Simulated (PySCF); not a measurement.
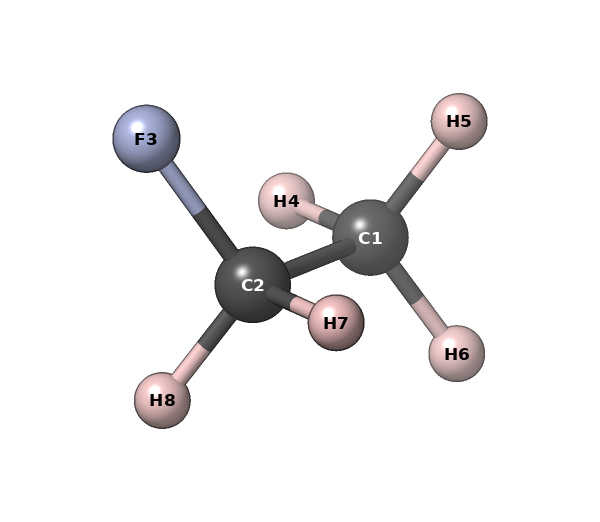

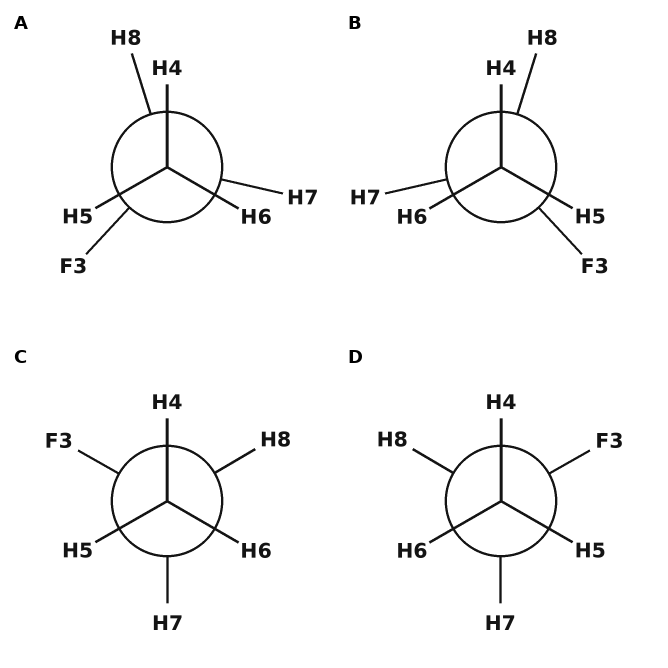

Distant atoms are faded towards the background colour. Bonds that would overlap in a projection are set slightly apart. The computed structure is the end point of a PBE0-D3(BJ)/def2-SVP optimisation. No frequency run is at hand to confirm it as a minimum.

Q: Which Newman projection shows the view along C1–C2, with C1 in front?

A: C. The torsion angle H4–C1–C2–F3 is −60°, synclinal (gauche).

Cost: the PBE0-D3(BJ)/def2-SVP geometry optimisation behind this (8 atoms in its input) took 7.7 s of wall time on one thread of Arm Neoverse N1, with a peak memory of 0.3 GiB. The host was shared with other jobs, which can slow a run.
